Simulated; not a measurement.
A periodic structure is given below.

```
CELL_PARAMETERS angstrom
2.73697 0.00000 0.00000
0.00000 2.73697 0.00000
0.00000 0.00000 20.80598
ATOMIC_POSITIONS crystal
Ir 0.50000 0.50000 0.36047
Ir 0.00000 0.00000 0.45349
Ir 0.50000 0.50000 0.54651
Ir 0.00000 0.00000 0.63953
```

> Interpret the file: composition, symmetry and coordination.

The element is iridium. The cell holds four atoms. Ir takes two kinds of site: two a cell with eight Ir at 2.74 Å; two a cell with twelve Ir in a cuboctahedral arrangement at 2.74 Å. The contacts within bonding distance build Ir layers parallel to (001).

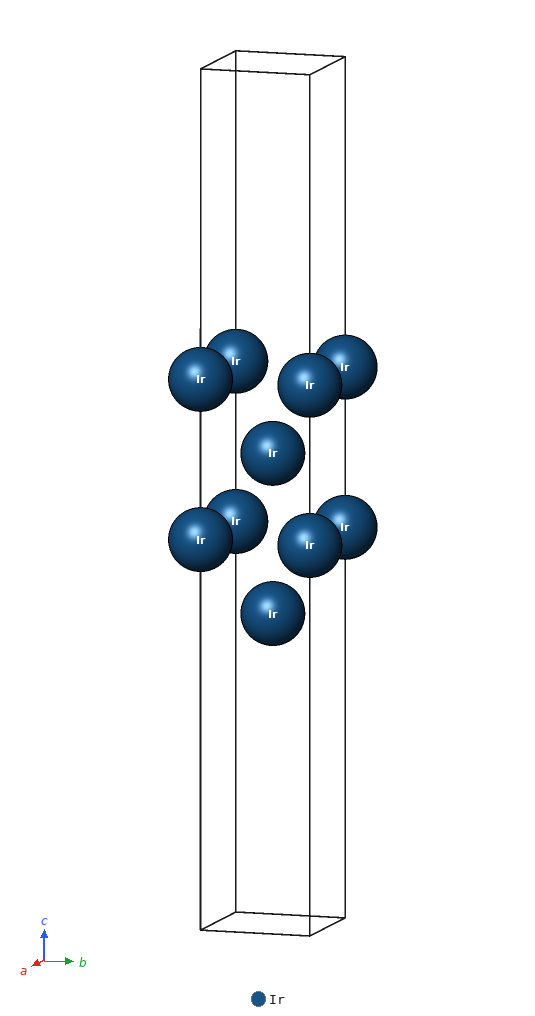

View slightly off an axis, drawn as a spheres-only model. The wireframe shows the simulation cell. Colours: iridium blue.

The structure comes from the standard structure of this element; a slab was cut from it. Earlier steps of the study may have refined or changed the cell and positions. It was the input of a calculation with the program.

At this level of theory the cell isn't at rest (forces up to 0.8 eV/Å), so its distances can differ from those at equilibrium, the more so the softer the solid.

Time and hardware: a run of the PBE single point behind this (4 atoms in its input) needed 8.1 s on 2 threads of Arm Neoverse V1, with a peak memory of 0.42 GiB. Launch command: `dft run input.yaml --threads 2 --pin off --max-ram 5632MiB --backend cpu --events-out ev --progress --plain --runs-dir out`. The host was shared, and the program was a development build.
